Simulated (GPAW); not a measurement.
# Ni4 on Cu4 001: parallel and opposed starts

Aim: find out whether Ni4 on Cu4 001 carries moments, and which collinear order costs least.

Method: PBE; plane waves with GPAW's PAW setups, scalar-relativistic, in GPAW 26.7.0.

## (1) The structure

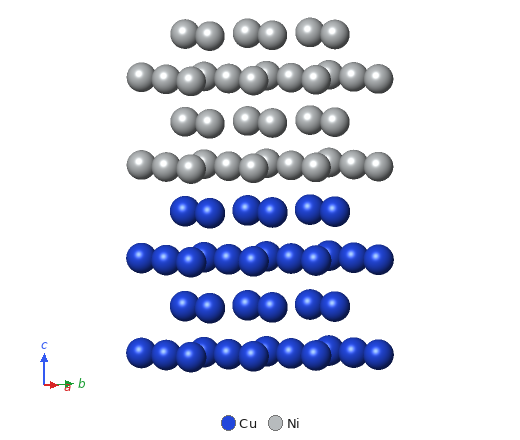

The cell as given, from the side, with the c axis up (copper blue, nickel light grey). 2×3×1 cells are drawn. Some periodic images of atoms are drawn too.

The cell holds 8 atoms: 4 Cu and 4 Ni. Cell: a = 2.556 Å, b = 2.556 Å, c = 24.159 Å, α = 90.0°, β = 90.0°, γ = 90.0°. ideal sites on the substrate's mesh, layer spacings from atomic volumes, unrelaxed, 12 A of vacuum. Vacuum lies along c.

## (2) Run 1 (ferro ++++)

The parallel start comes first: it fits the smallest cell, keeps the most symmetry and shows whether parallel moments form.

File order1.py:

```python
import json
import numpy as np
from ase import Atoms
from ase.parallel import paropen, parprint
from gpaw import GPAW

atoms = Atoms(['Cu', 'Cu', 'Cu', 'Cu', 'Ni', 'Ni', 'Ni', 'Ni'],
    cell=[[2.556191, 0.0, 0.0],
         [0.0, 2.556191, 0.0],
         [0.0, 0.0, 24.159264]],
    scaled_positions=[[0.0, 0.0, 0.248352],
         [0.5, 0.5, 0.323102],
         [0.0, 0.0, 0.397852],
         [0.5, 0.5, 0.472602],
         [0.0, 0.0, 0.544502],
         [0.5, 0.5, 0.61355],
         [0.0, 0.0, 0.682599],
         [0.5, 0.5, 0.751648]],
    pbc=True,
    magmoms=[0.0, 0.0, 0.0, 0.0, 0.8, 0.8, 0.8, 0.8])
atoms.calc = GPAW(mode={'name': 'pw', 'ecut': 450},
    xc='PBE',
    kpts={'size': (18, 18, 1), 'gamma': True},
    occupations={'name': 'fermi-dirac', 'width': 0.05},
    convergence={'density': 1e-05, 'energy': 1e-05},
    maxiter=200,
    mixer={'name': 'pulay', 'beta': 0.03, 'nmaxold': 8, 'weight': 100},
    symmetry={'tolerance': 1e-4},
    txt='order1.txt')
e = atoms.get_potential_energy(force_consistent=True)
res = {'free_energy': e, 'energy_sigma0': atoms.get_potential_energy(), 'fermi_energy': atoms.calc.get_fermi_level()}
res['moments'] = atoms.get_magnetic_moments().tolist()
res['total'] = atoms.get_magnetic_moment()
parprint('site moments (muB):', np.round(res['moments'], 3))
parprint(f"total moment: {res['total']:.3f} muB")
parprint(f'free energy: {e:.6f} eV')
atoms.calc.write('order1.gpw')
with paropen('results.json', 'w') as f:
    json.dump(res, f)
```

Run with:

```console
$ OMP_NUM_THREADS=1 mpirun -n 4 gpaw python order1.py > order1.log
```

Numbers of over 12 decimals in the logs are rounded to 6 here.

Log:

```text
site moments (muB): [-0.    -0.    -0.005 -0.004  0.449  0.67   0.706  0.766]
total moment: 2.424 muB
free energy: -42.035826 eV

--- order1.txt ---
Input parameters:
  mode=PW(ecut=450),
  convergence={'density': 1e-05, 'energy': 1e-05},
  kpts=MonkhorstPack(size=(18, 18, 1), gamma=True),
  maxiter=200,
  mixer=Pulay(name='pulay', nmaxold=8, beta=0.03, weight=100, sigma=0.015, g_ss=None),
  occupations=Occupations(name='fermi-dirac', width=0.05),
  symmetry=Symmetry(tolerance=0.0001),
  xc=XC(name='PBE')

Diagonalizing LCAO Hamiltonian
Converting LCAO to pw mode
   .-----.
  /|     |
 * |     |
 | |     |
 | |     |
 | |     |
 | |     |
 | |     |
 | | Ni  |
 | |     |
 | |     |
 | |     |
 Ni|     |
 | | Ni  |
 | |     |
 | |     |
 Ni|     |
 | | Cu  |
 | |     |
 | |     |
 Cu|     |
 | | Cu  |
 | |     |
 | |     |
 | |     |
 Cu|     |
 | |     |
 | |     |
 | |     |
 | |     |
 | .-----.
 |/     /
 *-----*

Atoms  # Å, Bohr magnetons
|   | symbol |        x |        y |         z |    initial magnetic moments |
|---|--------|----------|----------|-----------|-----------------------------|
| 0 |     Cu | 0.000000 | 0.000000 |  6.000002 | ( 0.0000,  0.0000,  0.0000) |
| 1 |     Cu | 1.278096 | 1.278096 |  7.805907 | ( 0.0000,  0.0000,  0.0000) |
| 2 |     Cu | 0.000000 | 0.000000 |  9.611812 | ( 0.0000,  0.0000,  0.0000) |
| 3 |     Cu | 1.278096 | 1.278096 | 11.417716 | ( 0.0000,  0.0000,  0.0000) |
| 4 |     Ni | 0.000000 | 0.000000 | 13.154768 | ( 0.0000,  0.0000,  0.8000) |
| 5 |     Ni | 1.278096 | 1.278096 | 14.822916 | ( 0.0000,  0.0000,  0.8000) |
| 6 |     Ni | 0.000000 | 0.000000 | 16.491089 | ( 0.0000,  0.0000,  0.8000) |
| 7 |     Ni | 1.278096 | 1.278096 | 18.159262 | ( 0.0000,  0.0000,  0.8000) |

Unit cell  # Å
| periodic |        x |        y |         z |   lengths |    angles |
|----------|----------|----------|-----------|-----------|-----------|
|      yes | 2.556191 | 0.000000 |  0.000000 |  2.556191 | 90.000000 |
|      yes | 0.000000 | 2.556191 |  0.000000 |  2.556191 | 90.000000 |
|      yes | 0.000000 | 0.000000 | 24.159264 | 24.159264 | 90.000000 |

Number of symmetries: 8

BZ-sampling:
  Number of BZ points: 324
  Number of IBZ points: 55

  Monkhorst-Pack size: [18, 18, 1]
  Monkhorst-Pack shift: [0.027778, 0.027778, 0.0]

K-points  # in reciprocal-cell coordinates
|     |                                coordinates |     weight |
|-----|--------------------------------------------|------------|
|   0 | ( -0.00000000,  -0.00000000,   0.00000000) | 0.00308642 |
|   1 | (  0.05555556,  -0.00000000,   0.00000000) | 0.01234568 |
|   2 | (  0.05555556,   0.05555556,   0.00000000) | 0.01234568 |
|   3 | (  0.11111111,  -0.00000000,   0.00000000) | 0.01234568 |
|   4 | (  0.11111111,   0.05555556,   0.00000000) | 0.02469136 |
|   5 | (  0.11111111,   0.11111111,   0.00000000) | 0.01234568 |
|   6 | (  0.16666667,  -0.00000000,   0.00000000) | 0.01234568 |
|   7 | (  0.16666667,   0.05555556,   0.00000000) | 0.02469136 |
|   8 | (  0.16666667,   0.11111111,   0.00000000) | 0.02469136 |
|   9 | (  0.16666667,   0.16666667,   0.00000000) | 0.01234568 |
| ... |                                            |            |
|  54 | (  0.50000000,   0.50000000,   0.00000000) | 0.00308642 |

Plane wave coefficients: 3467
Cutoff: 450.000000 eV

Spin-components: 2 (collinear spins)
Bands:           71
Projectors:      48
Spin-degeneracy: 1
Datatype:        complex128

Parallelization:
  kpt:    4
  domain: 1
  band:   1

Density:
  Valence electrons: 108.0
  Components: 2
  Grid points: [ 14  14 120]
  Charge: 0.0  # |e|

Potential:
  Grid points: [ 14  14 120]

species:
  Cu:
    name:    Copper
    Z:       29.0
    valence: 11
    core:    18
    charge:  0.0  # [|e|]
    compensation charges:
      type: gauss
      rc: 0.33  # [Å]
      lmax: 2
    cutoffs:
      filter: 2.06  # [Å]
      core: 2.43  # [Å]
    projectors
    | kind |    occ | energy [eV] | rcut [Å] |
    |------|--------|-------------|----------|
    |   4s |  1.000 |      -4.609 |    1.164 |
    |   4p |  0.000 |      -0.698 |    1.164 |
    |   3d | 10.000 |      -5.039 |    1.058 |
    |    s |        |      22.603 |    1.164 |
    |    p |        |      26.513 |    1.164 |
    |    d |        |      22.172 |    1.058 |

    Using partial waves for Cu as LCAO basis

  Ni:
    name:    Nickel
    Z:       28.0
    valence: 16
    core:    12
    charge:  0.0  # [|e|]
    compensation charges:
      type: gauss
      rc: 0.36  # [Å]
      lmax: 2
    cutoffs:
      filter: 2.14  # [Å]
      core: 1.98  # [Å]
    projectors
    | kind |    occ | energy [eV] | rcut [Å] |
    |------|--------|-------------|----------|
    |   4s |  2.000 |      -5.642 |    1.164 |
    |   3p |  6.000 |     -71.394 |    1.207 |
    |   4p |  0.000 |      -1.226 |    1.207 |
    |   3d |  8.000 |      -8.875 |    1.138 |
    |    s |        |      21.570 |    1.164 |
    |    d |        |      18.337 |    1.138 |

    Using partial waves for Ni as LCAO basis

Reference energy: -345557.801154  # eV

eigensolver:
  PPCG
  Converge bands: occupied
  niter=2

density mixing:
  Pulay-Mixer
  Linear mixing parameters: 0.03
  Old densities: 8
  Fourier metric: weight=100, sigma=0.015

occupation numbers:
  Fermi-Dirac:
    width: 0.0500  # eV

poisson solver:
  ecut: 3600.000000  # eV

xc functional:
  name: PBE with 2 nearest neighbor stencil

convergence criteria:
- Maximum integral of absolute [dens]ity change: 1e-05 electrons / valence electron
- Maximum [total energy] change in last 3 cyles: 1e-05 eV / valence electron
- Maximum integral of absolute [eigenst]ate change: 4e-08 eV^2 / valence electron
maximum number of iterations: 200

SCF iterations
|iter     |      energy | eigst |  dens |  magmom |
|---------|-------------|-------|-------|---------|
|iter:   1|       0s |  -63.683884 | +0.47 |       |  +3.2029|
|iter:   2|      11s | -131.134389 | +0.66 | -0.74 |  +3.1122|
|iter:   3|      21s |  -49.176554 | -0.14 | -0.57 |  +3.0984|
|iter:   4|      31s |  -44.012771 | -1.28 | -0.97 |  +3.0917|
|iter:   5|      42s |  -43.209747 | -1.92 | -1.17 |  +3.0673|
|iter:   6|      52s |  -42.673446 | -2.20 | -1.26 |  +3.0299|
|iter:   7|      63s |  -42.290407 | -2.41 | -1.33 |  +2.9890|
|iter:   8|      73s |  -41.968121 | -1.76 | -1.46 |  +2.8851|
|iter:   9|      83s |  -41.923961 | -2.50 | -1.65 |  +2.8352|
|iter:  10|      94s |  -41.937786 | -3.03 | -1.69 |  +2.7843|
[... 32 iterations left out ...]
|iter:  43|     417s |  -42.003496c| -7.97c| -4.44 |  +2.4242|
|iter:  44|     422s |  -42.003495c| -7.89c| -4.49 |  +2.4243|
|iter:  45|     427s |  -42.003494c| -8.07c| -4.56 |  +2.4243|
|iter:  46|     432s |  -42.003493c| -8.17c| -4.62 |  +2.4243|
|iter:  47|     436s |  -42.003493c| -8.08c| -4.67 |  +2.4244|
|iter:  48|     441s |  -42.003491c| -7.89c| -4.75 |  +2.4244|
|iter:  49|     446s |  -42.003491c| -8.15c| -4.87 |  +2.4244|
|iter:  50|     450s |  -42.003490c| -8.31c| -4.93 |  +2.4244|
|iter:  51|     455s |  -42.003490c| -8.45c| -5.00 |  +2.4243|
|iter:  52|     459s |  -42.003489c| -8.74c| -5.07c|  +2.4242|

Converged in 52 steps
Energy contributions relative to reference atoms: (reference = -345557.801154)

Energy contributions:
  Kinetic:         -25.691225
  Coulomb:          21.630455
  Zero:              0.972688
  External:          0.000000
  Xc:              -38.883071
  Entropy:          -0.064673
  Spinorbit:         0.000000
  ----------------------------
  Free energy:     -42.035826
  Extrapolated:    -42.003489

dipole moment: (-21.553859, -21.553859, -0.033706)  # |e|*Ang

Total magnetic moment: (0.000000, 0.000000, 2.424247)

Local magnetic moments
|        x |        y |         z |
|----------|----------|-----------|
| 0.000000 | 0.000000 | -0.000284 |  # Cu   0
| 0.000000 | 0.000000 | -0.000173 |  # Cu   1
| 0.000000 | 0.000000 | -0.004689 |  # Cu   2
| 0.000000 | 0.000000 | -0.004347 |  # Cu   3
| 0.000000 | 0.000000 |  0.448641 |  # Ni   4
| 0.000000 | 0.000000 |  0.669813 |  # Ni   5
| 0.000000 | 0.000000 |  0.706147 |  # Ni   6
| 0.000000 | 0.000000 |  0.766294 |  # Ni   7

Fermi level: 2.790
Eigenvalues  # (at kpt = [-0.000, -0.000, 0.000])
| band index |      eig [eV] | occ [0-1] |      eig [eV] | occ [0-1] |
|------------|---------------|-----------|---------------|-----------|
|          0 |       -61.378 |     1.000 |       -60.525 |     1.000 |
|        ... |               |           |               |           |
|         50 |         1.726 |     1.000 |         2.240 |     1.000 |
|         51 |         1.749 |     1.000 |         2.380 |     1.000 |
|         52 |         1.881 |     1.000 |         2.576 |     0.987 |
|         53 |         1.881 |     1.000 |         2.576 |     0.987 |
|         54 |         2.130 |     1.000 |         2.739 |     0.736 |
|         55 |         2.283 |     1.000 |         2.769 |     0.605 |
|         56 |         2.283 |     1.000 |         2.979 |     0.022 |
|         57 |         2.284 |     1.000 |         3.119 |     0.001 |
|         58 |         2.686 |     0.890 |         3.119 |     0.001 |
|         59 |         3.782 |     0.000 |         3.812 |     0.000 |
|         60 |         5.118 |     0.000 |         5.112 |     0.000 |
|         61 |         7.241 |     0.000 |         7.225 |     0.000 |
|         62 |         7.975 |     0.000 |         7.959 |     0.000 |
|         63 |         9.780 |     0.000 |         9.777 |     0.000 |
|         64 |        11.393 |     0.000 |        11.415 |     0.000 |
|        ... |               |           |               |           |
|         70 |        17.064 |     0.000 |        17.082 |     0.000 |

No gap
No difference between direct/indirect transitions
```

Run time: 8 min. Hardware: 4 MPI ranks of Arm Neoverse V2, shared host; peak memory 1.3 GiB; 32 min of CPU time.

Spin moment in the augmentation sphere by atom:

```csv
atom,spin moment in the augmentation sphere (μB)
Cu1,0.000
Cu2,0.000
Cu3,-0.005
Cu4,-0.004
Ni5,0.449
Ni6,0.670
Ni7,0.706
Ni8,0.766
```

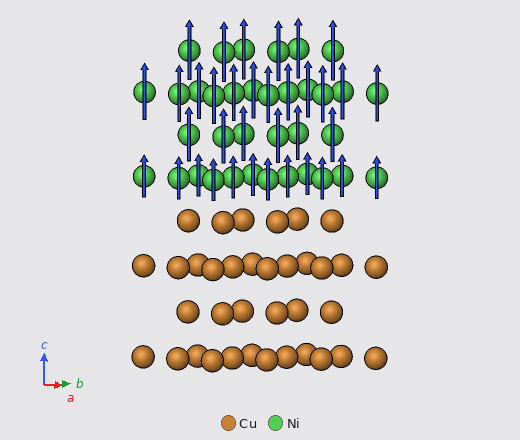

Spin moment in the augmentation sphere as arrows, the longest 0.766 μB. Up and down stand for the sign. Arrows give size and sign along the axis of quantisation, drawn up and down the page. 2×3×1 cells are drawn. Some periodic images of atoms are drawn too.

Read from the output:

- magnetization: 2.424 μB
- final state: ferromagnetic

After 52 cycles the largest moment stands at 0.766 μB.

[end of part 1 of 2]

[Logs and program files are shortened in this print: banners, set-up blocks, solver, clock and traceback lines can be left out without a mark of their own.]

[Logs are printed without paths, hosts, clocks, repeated set-up lines and the standing remarks that a program may print on its own settings, such as how far it seeks lower states.]

[Hosts, paths, dates, database ids (printed as entryN), source tags and the programs' standing remarks are cut or masked in the printed files.]

[Where a cell is said to come from a database of computed structures, the database is the Materials Project.]
